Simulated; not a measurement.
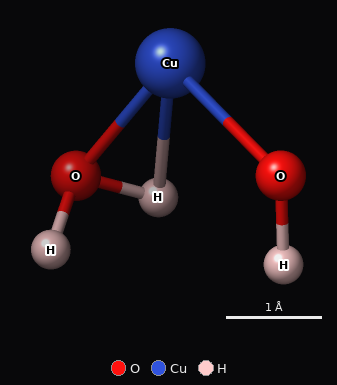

**Figure 1.** The structure as given in the input (ball-and-stick view, seen at a tilt). Sticks mark near contacts. Bond lengths as drawn: Cu–H 1.96 Å, Cu–O 1.80 to 2.24 Å and H–O 0.98 to 1.05 Å.

# Geometry relaxation of CuH₃O₂

System: CuH₃O₂.
Method: RKS BHLYP-D4/def2-mTZVP.

It belongs to a series of runs on one base structure; here: start relaxed.

Input file:
```yaml
crystal:
  periodic: [false, false, false]
  atoms:
    - { symbol: O, position_ang: [-1.7636, -0.6686, -0.3904] }
    - { symbol: Cu, position_ang: [0.3066, -1.2613, 0.2402] }
    - { symbol: O, position_ang: [1.2134, 0.2677, 0.5222] }
    - { symbol: H, position_ang: [-1.5708, 0.2853, -0.7876] }
    - { symbol: H, position_ang: [1.2236, 0.3154, -0.47] }
    - { symbol: H, position_ang: [0.6329, 0.9975, 0.8394] }
basis:
  gaussian: { orbitals: def2-mTZVP }
hamiltonian:
  xc: bhlyp
  dispersion: d4
relax:
  f_tol: 0.02
  max_steps: 40
```

Command:
```bash
dft run input.yaml --threads 1 --pin off --max-ram 2048MiB --backend cpu --events-out ev --progress --plain --runs-dir out
```

Output:
```
Error: YAML parse error: error: line 13 column 7: hamiltonian.xc: unknown variant `bhlyp`, expected one of `lda`, `lda-pw`, `pw92`, `pbe`, `pbesol`, `rpbe`, `revpbe`, `blyp`, `pbe0`, `revpbe0`, `b3lyp`, `b3lyp5`, `hse06`, `wpbeh`, `hiss`, `lc_wpbe`, `cam_b3lyp`, `hf`, `r2scan`, `r2scanh`, `r2scan0`, `r2scan50`
  --> <input>:13:7
   |
11 |   gaussian: { orbitals: def2-mTZVP }
12 | hamiltonian:
13 |   xc: bhlyp
   |       ^ hamiltonian.xc: unknown variant `bhlyp`, expected one of `lda`, `lda-pw`, `pw92`, `pbe`, `pbesol`, `rpbe`, `revpbe`, `blyp`, `pbe0`, `revpbe0`, `b3lyp`, `b3lyp5`, `hse06`, `wpbeh`, `hiss`, `lc_wpbe`, `cam_b3lyp`, `hf`, `r2scan`, `r2scanh`, `r2scan0`, `r2scan50`
14 |   dispersion: d4
15 | relax:
   |
```

Outcome:

| quantity | value |
| --- | --- |
| outcome | refused by the program |
| hardware | 1 CPU thread, shared host |

What went wrong:

The program refused the input: “YAML parse error: error: line 13 column 7: hamiltonian.xc: unknown variant `bhlyp`, expected one of `lda`, `lda-pw`, `pw92`, `pbe`, `pbesol`, `rpbe`, `revpbe`, `blyp`, `pbe0`, `revpbe0`, `b3lyp`, `b3lyp5`, `hse06`, `wpbeh`, `hiss`, `lc_wpbe`, `cam_b3lyp`, `hf`, `r2scan`, `r2scanh`, `r2scan0`, `r2scan50` --> …”

Time and hardware: the BHLYP-D4/def2-mTZVP relaxation behind this (6 atoms in its input) lasted 0.49 s of wall time on one thread (processor not recorded). The program was a development build.
